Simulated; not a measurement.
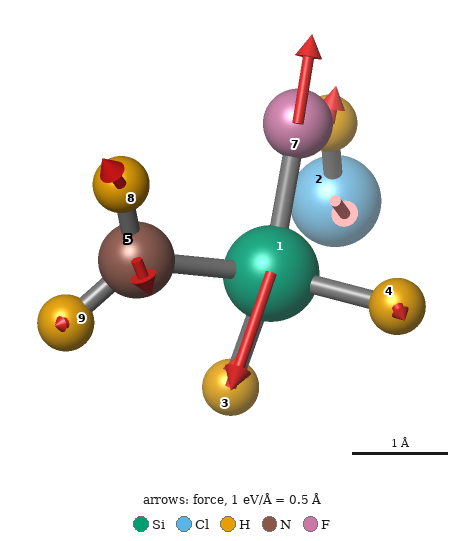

Starting geometry of SiNH5ClF (started from a transition state, displaced along its imaginary mode) with the computed forces as red arrows. A ball-and-stick model, seen from a free direction.

Computed with RKS PBE0-D4/def2-TZVP. Set-up: force threshold 0.005 eV/Å; at most 200 steps.

> Is this structure relaxed? If not, where do the atoms go?

It isn't relaxed: the largest force vector, on the Si atom, is 2.73 eV/Å. The final displacements have little in common with the starting forces (cosine between the two patterns −0.09). The atom that moves furthest after the best rigid fit is the Cl atom (1.78 Å). Largest moves by element: Cl 1.78 Å, F 1.34 Å, H 1.32 Å, Si 0.64 Å, N 0.26 Å. Near-neighbour distances that change, for instance: Cl–Si 2.703 → 3.992 Å, H–Si 1.532 → 1.477 Å, H–N 0.987 → 1.007 Å, F–Si 1.603 → 1.621 Å. Bond angles that change, for instance: H–Si–F 145.1° → 104.8°, N–Si–F 93.6° → 113.5°, H–Si–N 125.7° → 109.0°. Over 39 accepted moves (42 points after the start) the energy falls by 1.251 eV. The largest force component goes from 1.9 to 0.0027 eV/Å. The line search rejected the trial steps at points 8, 11, 22 of the run, counted from 0. The forces were under the threshold at step 17 (counted from 0), but the run went on from there.

Timing: the PBE0-D4/def2-TZVP run behind this (9 atoms in its input) took 71 s of wall time on 4 threads of Arm Neoverse V2. Launch command: `dft run in.yaml --threads 4 --pin off --events-out ev --progress --plain --max-ram 9574MiB`. The host was shared, so the time is rough. The program was a development build.
